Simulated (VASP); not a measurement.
## Co: formation energy of interstitial C

Aim: the formation energy and local structure of interstitial C in Co.

Program: VASP 6.6.1. Level of theory: PBEsol, spin-polarised from a ferromagnetic start; plane waves and PAW (Co), in the first sound run; inputs show where later runs differ. Results are calculated unless marked as measured.

### 1. The host crystal

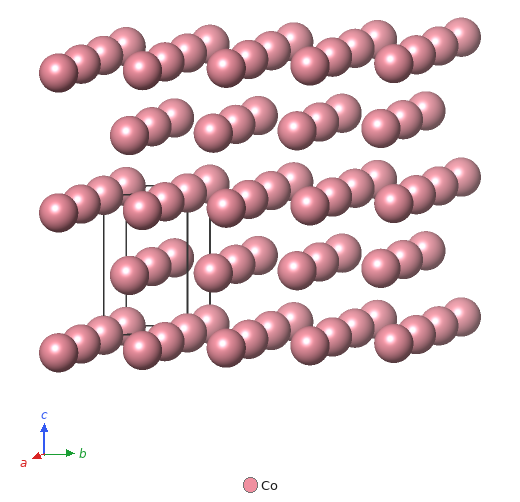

The starting structure, seen slightly off an axis (cobalt pink). 3×4×2 cells are drawn. Some periodic images of atoms are drawn too.

As a file:

```cif
data_structure
_symmetry_space_group_name_H-M 'P6_3/mmc'
_symmetry_Int_Tables_number 194
_cell_length_a 2.5100
_cell_length_b 2.5100
_cell_length_c 4.0712
_cell_angle_alpha 90.000
_cell_angle_beta 90.000
_cell_angle_gamma 120.000
_cell_volume 22.21
loop_
_atom_site_label
_atom_site_type_symbol
_atom_site_symmetry_multiplicity
_atom_site_Wyckoff_symbol
_atom_site_fract_x
_atom_site_fract_y
_atom_site_fract_z
_atom_site_occupancy
Co1 Co 2 d 0.33333 0.66667 0.75000 1
```

### 2. Relaxing the host crystal

Cell and atoms are relaxed first, so that later runs start from this functional's own cell.

Input file INCAR:

```
SYSTEM = Co
PREC = Accurate
ENCUT = 400
EDIFF = 1E-06
NELM = 120
ISMEAR = 1
SIGMA = 0.15
LREAL = .FALSE.
ALGO = Normal
GGA = PS
NBANDS = 19
ISPIN = 2
MAGMOM = 2 2
LASPH = .TRUE.
LMAXMIX = 4
LORBIT = 11
LWAVE = .FALSE.
LCHARG = .FALSE.
KPAR = 8
IBRION = 2
NSW = 40
ISIF = 3
EDIFFG = -0.02
POTIM = 0.4
```

Input file POSCAR:

```
Co
1.0
    2.5100000000      0.0000000000      0.0000000000
   -1.2550000000      2.1737237635      0.0000000000
    0.0000000000      0.0000000000      4.0712200000
Co
2
Direct
    0.0000000000      0.0000000000      0.0000000000
    0.3333333333      0.6666666667      0.5000000000
```

Input file KPOINTS:

```
Automatic mesh
0
Gamma
15 15 8
0 0 0
```

The projector-augmented-wave data sets are Co (PBE family, release 64).

Started as:

```
$ mpirun -np 8 vasp_std
```

The program printed:

```text
[banner, memory and clock lines left out]
running    8 mpi-ranks, on    1 nodes
 distrk:  each k-point on    1 cores,    8 groups
 distr:  one band on    1 cores,    1 groups

 POSCAR found type information on POSCAR Co
 POSCAR found :  1 types and       2 ions
|                                                                             |
|           W    W    AA    RRRRR   N    N  II  N    N   GGGG   !!!           |
|           W    W   A  A   R    R  NN   N  II  NN   N  G    G  !!!           |
|           W    W  A    A  R    R  N N  N  II  N N  N  G       !!!           |
|           W WW W  AAAAAA  RRRRR   N  N N  II  N  N N  G  GGG   !            |
|           WW  WW  A    A  R   R   N   NN  II  N   NN  G    G                |
|           W    W  A    A  R    R  N    N  II  N    N   GGGG   !!!           |
|                                                                             |
|     For optimal performance we recommend to set                             |
|       NCORE = 2 up to number-of-cores-per-socket                            |
|     NCORE specifies how many cores store one orbital (NPAR=cpu/NCORE).      |
|     This setting can greatly improve the performance of VASP for DFT.       |
|     The default, NCORE=1 might be grossly inefficient on modern             |
|     multi-core architectures or massively parallel machines. Do your        |
|     Unfortunately you need to use the default for GW and RPA                |
|     calculations (for HF NCORE is supported but not extensively tested      |
|     yet).                                                                   |
|                                                                             |

|                                                                             |
|               ----> ADVICE to this user running VASP <----                  |
|                                                                             |
|     You enforced a specific xc type in the INCAR file but a different       |
|     [... a line on the potential file left out ...]
|     I HOPE YOU KNOW WHAT YOU ARE DOING!                                     |
|                                                                             |

 LDA part: xc-table for (Slater+PW92), standard interpolation
 POSCAR, INCAR and KPOINTS ok, starting setup
 FFT: planning ... GRIDC
 FFT: planning ... GRID_SOFT
 FFT: planning ... GRID
 WAVECAR not read
 entering main loop
       N       E                     dE             d eps       ncg     rms          rms(c)
DAV:   1     0.726443872041E+02    0.72644E+02   -0.66155E+03 10876   0.103E+03
DAV:   2    -0.144938564563E+02   -0.87138E+02   -0.78683E+02 10452   0.201E+02
DAV:   3    -0.178593228683E+02   -0.33655E+01   -0.32554E+01 11416   0.500E+01
DAV:   4    -0.179175680221E+02   -0.58245E-01   -0.58200E-01 13385   0.553E+00
DAV:   5    -0.179188182880E+02   -0.12503E-02   -0.12502E-02 11779   0.683E-01    0.155E+01
DAV:   6    -0.159515735994E+02    0.19672E+01   -0.10051E+01 11247   0.645E+01    0.749E+00
DAV:   7    -0.154408133947E+02    0.51076E+00   -0.15917E+00 11587   0.237E+01    0.384E+00
DAV:   8    -0.154196909162E+02    0.21122E-01   -0.16839E-02 13954   0.119E+00    0.161E+00
DAV:   9    -0.154035491375E+02    0.16142E-01   -0.31014E-03 15957   0.101E+00    0.468E-01
DAV:  10    -0.154026383989E+02    0.91074E-03   -0.51766E-04 13423   0.275E-01    0.152E-01
DAV:  11    -0.154024175252E+02    0.22087E-03   -0.74592E-05 15111   0.124E-01    0.313E-02
DAV:  12    -0.154024116520E+02    0.58733E-05   -0.49046E-06 10985   0.208E-02    0.180E-02
DAV:  13    -0.154024096017E+02    0.20503E-05   -0.17393E-06  7617   0.160E-02    0.549E-03
DAV:  14    -0.154024094093E+02    0.19236E-06   -0.47807E-07  6551   0.624E-03
   1 F= -.15402409E+02 E0= -.15402818E+02  d E =-.154024E+02  mag=     3.2812
 curvature:   0.00 expect dE= 0.000E+00 dE for cont linesearch  0.000E+00
 trial: gam= 0.00000 g(F)=  0.191E-46 g(S)=  0.252E+00 ort = 0.000E+00 (trialstep = 0.100E+01)
 search vector abs. value=  0.252E+00
 bond charge predicted
       N       E                     dE             d eps       ncg     rms          rms(c)
DAV:   1    -0.186333574300E+02   -0.32309E+01   -0.25401E+01 11211   0.842E+01    0.155E+01
DAV:   2    -0.158987796728E+02    0.27346E+01   -0.68854E+00 11244   0.599E+01    0.858E+00
DAV:   3    -0.155257085972E+02    0.37307E+00   -0.85279E-01 11191   0.178E+01    0.401E+00
DAV:   4    -0.154786929319E+02    0.47016E-01   -0.17500E-02 12018   0.113E+00    0.137E+00
DAV:   5    -0.154390120300E+02    0.39681E-01   -0.65225E-03 16487   0.103E+00    0.322E-01
DAV:   6    -0.154386329673E+02    0.37906E-03   -0.20659E-03 11598   0.556E-01    0.132E-01
DAV:   7    -0.154386793740E+02   -0.46407E-04   -0.44616E-05 11482   0.569E-02    0.627E-02
DAV:   8    -0.154386794519E+02   -0.77923E-07   -0.62797E-06 12177   0.318E-02
   2 F= -.15438679E+02 E0= -.15439255E+02  d E =-.362700E-01  mag=     3.0729
[...]
3 F= -.15480442E+02 E0= -.15480969E+02  d E =-.780328E-01  mag=     3.1709
[...]
4 F= -.15480441E+02 E0= -.15480971E+02  d E =-.780315E-01  mag=     3.1680
 curvature:  -0.26 expect dE=-0.128E-03 dE for cont linesearch -0.626E-05
 ZBRENT: accuracy reached
 trial: gam= 0.01179 g(F)=  0.449E-48 g(S)=  0.496E-03 ort =-0.248E-02 (trialstep = 0.920E+00)
 search vector abs. value=  0.473E-03
 bond charge predicted
       N       E                     dE             d eps       ncg     rms          rms(c)
DAV:   1    -0.154815402866E+02   -0.10993E-02   -0.27400E-02 11260   0.116E+00    0.188E-01
DAV:   2    -0.154809002746E+02    0.64001E-03   -0.40234E-04 13009   0.293E-01    0.952E-02
DAV:   3    -0.154806920029E+02    0.20827E-03   -0.24377E-04 13061   0.155E-01    0.255E-02
DAV:   4    -0.154806984439E+02   -0.64410E-05   -0.19501E-05 11965   0.519E-02    0.665E-03
DAV:   5    -0.154806965485E+02    0.18954E-05   -0.10399E-06  7079   0.170E-02    0.425E-03
DAV:   6    -0.154806959575E+02    0.59100E-06   -0.47888E-07  5365   0.888E-03
   5 F= -.15480696E+02 E0= -.15481214E+02  d E =-.255045E-03  mag=     3.1644
 trial-energy change:   -0.000255  1 .order   -0.000258   -0.000430   -0.000086
 step:   1.1499(harm=  1.1499)  dis= 0.00000  next Energy=   -15.480709 (dE=-0.268E-03)
 reached required accuracy - stopping structural energy minimisation
```

Wall time 48 s (8 MPI ranks of AMD EPYC 7R43, shared host); peak memory 1.2 GiB.

Lines that name or quote the potential files are left out of all logs, and their timing lines are given in words.

Parts of OUTCAR (step 2):

```text
ion  position               nearest neighbor table
   1  0.000  0.000  0.000-   2 2.50   2 2.50   2 2.50   2 2.50   2 2.50   2 2.50
   2  0.333  0.667  0.500-   1 2.50   1 2.50   1 2.50   1 2.50   1 2.50   1 2.50

  LATTYP: Found a hexagonal cell.
 ALAT       =     2.5100000000
 C/A-ratio  =     1.6220000000

 Subroutine GETGRP returns: Found 24 space group operations
 (whereof 12 operations were pure point group operations)

The static configuration has the point symmetry D_3h.
 The point group associated with its full space group is D_6h.

 Found    135 irreducible k-points:

   k-points           NKPTS =    135   k-points in BZ     NKDIM =    135   number of bands    NBANDS=     19

   dimension x,y,z NGX =    16 NGY =   16 NGZ =   28
   dimension x,y,z NGXF=    32 NGYF=   32 NGZF=   56

   ENCUT  =  400.0 eV  29.40 Ry    5.42 a.u.   4.09  4.09  6.64*2*pi/ulx,y,z

   NELECT =      18.0000    total number of electrons

 k-points in reciprocal lattice and weights: Automatic mesh
   0.00000000  0.00000000  0.00000000       0.001
   0.06666667  0.00000000  0.00000000       0.003
   0.13333333 -0.00000000  0.00000000       0.003
   0.20000000 -0.00000000  0.00000000       0.003
   0.26666667 -0.00000000  0.00000000       0.003
   0.33333333 -0.00000000  0.00000000       0.003
   0.40000000 -0.00000000  0.00000000       0.003
   0.46666667 -0.00000000  0.00000000       0.003
   0.06666667  0.06666667  0.00000000       0.003
[...]
0.33333333  0.26666667  0.50000000       0.007
   0.33333333  0.33333333  0.50000000       0.001

 average (electrostatic) potential at core
       1 -77.4794       2 -77.4794

 E-fermi :  10.7867

 spin component 1
 k-point     1 :       0.0000    0.0000    0.0000
  band No.  band energies     occupation
    ...
      8       8.8708      1.00000
      9       8.8708      1.00000
     10      10.0752      1.00000
     11      10.0752      1.00000
     12      10.6551      1.00735
     13      17.6194      0.00000
     14      33.1158      0.00000
     15      36.1553      0.00000
     16      36.1553      0.00000
     17      36.3836      0.00000
    ...

 k-point     2 :       0.0667    0.0000    0.0000
  band No.  band energies     occupation
    ...
      7       8.5690      1.00000
      8       8.7762      1.00000
      9       8.8202      1.00000
     10       9.3695      1.00000
     11      10.0974      1.00000
     12      11.5610     -0.00000
     13      17.6431      0.00000
     14      32.0510      0.00000
     15      34.1157      0.00000
     16      34.4650      0.00000
    ...

 k-point     3 :       0.1333   -0.0000    0.0000
  band No.  band energies     occupation
    ...
      7       8.5513      1.00000
      8       8.6873      1.00000
      9       8.7694      1.00000
     10       8.9189      1.00000
     11      10.1500      1.00000
     12      12.8423     -0.00000
     13      17.7232      0.00000
     14      29.1776      0.00000
     15      32.4256      0.00000
     16      33.1972      0.00000
    ...

 k-point     4 :       0.2000   -0.0000    0.0000
  band No.  band energies     occupation
    ...
      7       8.7332      1.00000
      8       8.8114      1.00000
      9       8.8429      1.00000
     10       9.0748      1.00000
     11      10.2089      1.00000
     12      14.2622      0.00000
     13      17.8804      0.00000
     14      26.0718      0.00000
     15      30.5588      0.00000
     16      32.4492      0.00000
    ...

 k-point     5 :       0.2667   -0.0000    0.0000
  band No.  band energies     occupation
    ...
      7       8.5672      1.00000
      8       9.2360      1.00000
      9       9.2643      1.00000
     10       9.4436      1.00000
     11      10.2585      1.00000
     12      15.7977      0.00000
     13      18.1047      0.00000
     14      23.1680      0.00000
     15      28.9263      0.00000
     16      30.7269      0.00000
    ...

 k-point     6 :       0.3333   -0.0000    0.0000
  band No.  band energies     occupation
    ...
      7       8.4183      1.00000
      8       9.6633      1.00000
      9       9.8227      1.00000
     10       9.8758      1.00000
     11      10.2937      1.00002
     12      17.4270      0.00000
     13      18.0470      0.00000
     14      20.9794      0.00000
     15      27.5906      0.00000
     16      28.2667      0.00000
    ...

  Total        0.0387722      0.0387722      0.0001302      0.0000000      0.0000000     -0.0000000
  in kB        3.0103072      3.0103072      0.0101108      0.0000000      0.0000000     -0.0000000
  external PRESSURE =       2.0102417 kB  Pullay stress =       0.0000000 kB

  energy-cutoff  :      400.00
  volume of cell :       20.64
      direct lattice vectors                 reciprocal lattice vectors
     2.453207915  0.000000000  0.000000000     0.407629534  0.235345021  0.000000000
    -1.226603958  2.124540375 -0.000000000    -0.000000000  0.470690043  0.000000000
    -0.000000000 -0.000000000  3.959326501    -0.000000000  0.000000000  0.252568208

 POSITION                                       TOTAL-FORCE (eV/Angst)
 -----------------------------------------------------------------------------------
     -0.00000      0.00000      0.00000         0.000000      0.000000      0.000000
     -0.00000      1.41636      1.97966        -0.000000     -0.000000     -0.000000
 -----------------------------------------------------------------------------------
    total drift:                                0.000000     -0.000000     -0.000000

  FREE ENERGIE OF THE ION-ELECTRON SYSTEM (eV)
  ---------------------------------------------------
  free  energy   TOTEN  =       -15.4806959575 eV

  energy  without entropy=      -15.4822493752  energy(sigma->0) =      -15.48121376

 reached required accuracy - stopping structural energy minimisation

 total charge
# of ion       s       p       d       tot
------------------------------------------
    1        0.511   0.570   7.292   8.373
    2        0.511   0.570   7.292   8.373
--------------------------------------------------
tot          1.022   1.140  14.583  16.746

 magnetization (x)
# of ion       s       p       d       tot
------------------------------------------
    1       -0.015  -0.050   1.653   1.588
    2       -0.015  -0.050   1.653   1.588
--------------------------------------------------
tot         -0.030  -0.101   3.306   3.175

[... 6 further parts left out ...]
```

CONTCAR:

```
Co
   1.00000000000000
     2.4532079152995250    0.0000000000000000    0.0000000000000000
    -1.2266039576497625    2.1245403754154393   -0.0000000000000000
    -0.0000000000000000   -0.0000000000000000    3.9593265010336403
  Co
     2
Direct
     0.0000000000000000    0.0000000000000000    0.0000000000000000
     0.3333333332999970    0.6666666667000030    0.5000000000000000
```

The magnetic state follows from one typed start and may not be the lowest. The PAW data sets were made with PBE, which is usual practice but a small mismatch for other functionals. The run keeps the 24 symmetry operations of its start, so it cannot find a distortion of lower symmetry.

Relaxation path:

```csv
step,energy less that of the first step (eV),largest force (eV/Å),pressure (GPa),volume (Å³)
1,0.0000,0.0000,-15.04,22.21
2,-0.0363,0.0000,13.44,19.64
3,-0.0780,0.0000,-0.11,20.67
4,-0.0780,0.0000,0.18,20.64
5,-0.0783,0.0000,0.20,20.64
```

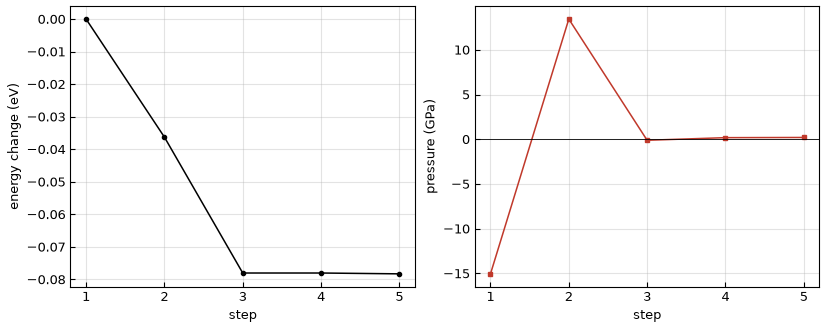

Energy and pressure along the relaxation.

```csv
"conventional cell, symmetrised",before,after,change
a (Å),2.510,2.453,-2.3 %
b (Å),2.510,2.453,-2.3 %
c (Å),4.071,3.959,-2.7 %
volume (Å³/atom),11.11,10.32,-7.1 %
```

Final coordinates:

```cif
data_structure
_symmetry_space_group_name_H-M 'P 1'
_symmetry_Int_Tables_number 1
_cell_length_a 2.4532
_cell_length_b 2.4532
_cell_length_c 3.9593
_cell_angle_alpha 90.000
_cell_angle_beta 90.000
_cell_angle_gamma 120.000
_cell_volume 20.64
loop_
_atom_site_label
_atom_site_type_symbol
_atom_site_fract_x
_atom_site_fract_y
_atom_site_fract_z
_atom_site_occupancy
Co1 Co 0.00000 0.00000 0.00000 1
Co2 Co 0.33333 0.66667 0.50000 1
```

Numbers from this step:

* electronic steps: 43
* electrons: 18
* free energy (TOTEN): -15.48 eV
* energy at zero smearing: -15.48 eV
* Fermi energy: 10.79 eV
* moment of the cell, from the last line of the log: 3.16 μB
* metallic: yes

Spin moment in the PAW sphere by atom:

```csv
atom,spin moment in the PAW sphere (μB)
Co1,1.59
Co2,1.59
```

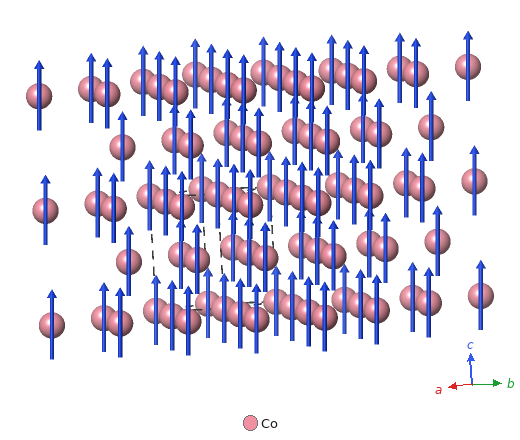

Spin moment in the PAW sphere as arrows, the longest 1.59 μB. Up and down stand for the sign. Arrows give size and sign along the axis of quantisation, drawn up and down the page. 3×4×2 cells are drawn. Some periodic images of atoms are drawn too.

The run ended after 5 ionic steps, 0.078 eV below its first step, once forces and stress met EDIFFG = -0.02.

(Continued in part 2 of 4.)

[Lines on the potential files, build, host, timing and source positions are cut from VASP's logs without a mark.]

[Logs are printed without paths, hosts, clocks, repeated set-up lines and the standing remarks that a program may print on its own settings, such as how far it seeks lower states.]

[Hosts, paths, dates, database ids (printed as entryN), source tags and the programs' standing remarks are cut or masked in the printed files.]

[Runs that stopped without an error message from VASP are left out.]

[In band tables of VASP the shares of atoms and orbitals are scaled to a sum of 1 inside the atoms' spheres.]
